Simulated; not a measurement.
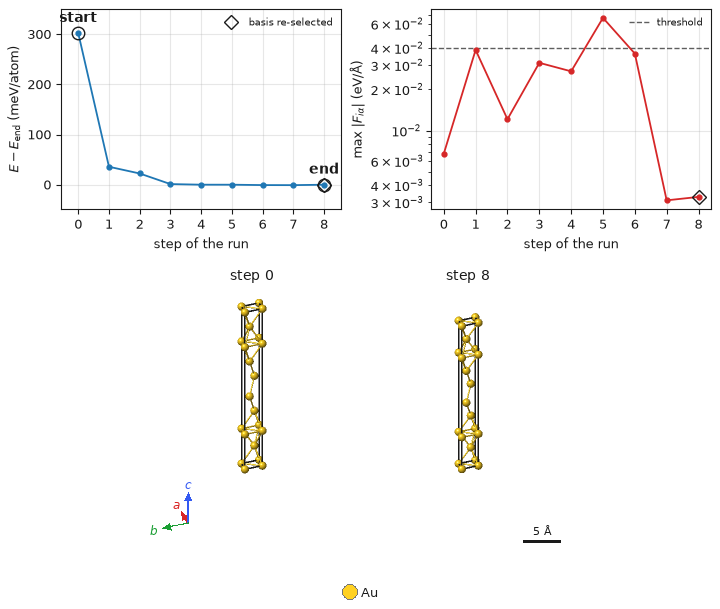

First and last geometry of a relaxation of a crystal of Au (built on the samarium (9R)_166 type) (coarse preliminary run), with the history of the run. The picture is a ball-and-stick view of the conventional cell (3 times the calculation's cell), seen from a free direction. Lengths and directions refer to the drawn axes.

Case: samarium (9R) type (R-3m, No. 166).

All numbers below come from DFT PBEsol, scalar-relativistic, plane waves, PAW.

Input file:
```yaml
crystal:
  lattice:
    - [1.5574436919, 0.8991905347, 7.5270276373]
    - [-1.5574436919, 0.8991905347, 7.5270276373]
    - [0.0, -1.7983810696, 7.5270276373]
  atoms:
    - { symbol: Au, position: [0.0, 0.0, 0.0] }
    - { symbol: Au, position: [0.22222, 0.22222, 0.22222] }
    - { symbol: Au, position: [0.77778, 0.77778, 0.77778] }
basis:
  ecutwfc: 420
kpoints:
  mp_grid: { grid: [6, 6, 6] }
hamiltonian:
  xc: pbesol
scf:
  occupations: { method: gaussian, width: 0.1 }
  lower_state_search: "off"
output:
  forces: true
  stress: true
  eigenvalues: true
relax:
  adjacent_minimum: "off"
  f_tol: 0.04
  max_steps: 70
  cell: { stress_tol: 0.4 }
```

**What do the curves and the structures tell?**

It converged. The largest moves relative to the cell, 0.009 Å, are those of Au2 and Au3. Au2 goes along +c. The volume changes by −18.9 %, with a = b 3.115 → 2.939 Å (−5.6 %), c 22.581 → 20.561 Å (−8.9 %). Some distances before and after: Au1–Au2 3.087 → 2.839 Å, Au2–Au3 3.087 → 2.860 Å, Au1–Au1 3.115 → 2.939 Å. The space group stays R-3m (No. 166). Over 7 accepted moves (8 points after the start) the energy falls by 302 meV per atom. Largest force component: 0.0068 eV/Å at the start, 0.0033 eV/Å at the end. The pressure goes from −18.91 to −0.01 GPa. At 1 point the geometry stayed and the basis and grid were re-selected for the new cell (energy shift of 0.8 meV per atom at most each time). The run took of the order of 25 core-seconds on a shared host.

| step | E − E(0), meV/atom | largest force component, eV/Å | pressure, GPa | volume, Å³/atom | note |
| --- | --- | --- | --- | --- | --- |
| 0 | 0.00 | 0.0068 | -18.91 | 21.082 |  |
| 1 | -266.44 | 0.0387 | -8.84 | 18.215 |  |
| 2 | -279.86 | 0.0121 | 9.41 | 16.275 |  |
| 3 | -300.96 | 0.0312 | -1.43 | 17.218 |  |
| 4 | -302.19 | 0.0271 | -0.93 | 17.170 |  |
| 5 | -302.22 | 0.0664 | -0.81 | 17.159 |  |
| 6 | -302.97 | 0.0365 | -0.38 | 17.128 |  |
| 7 | -303.08 | 0.0031 | 0.00 | 17.093 |  |
| 8 | -302.25 | 0.0033 | -0.01 | 17.093 | same geometry, new basis |
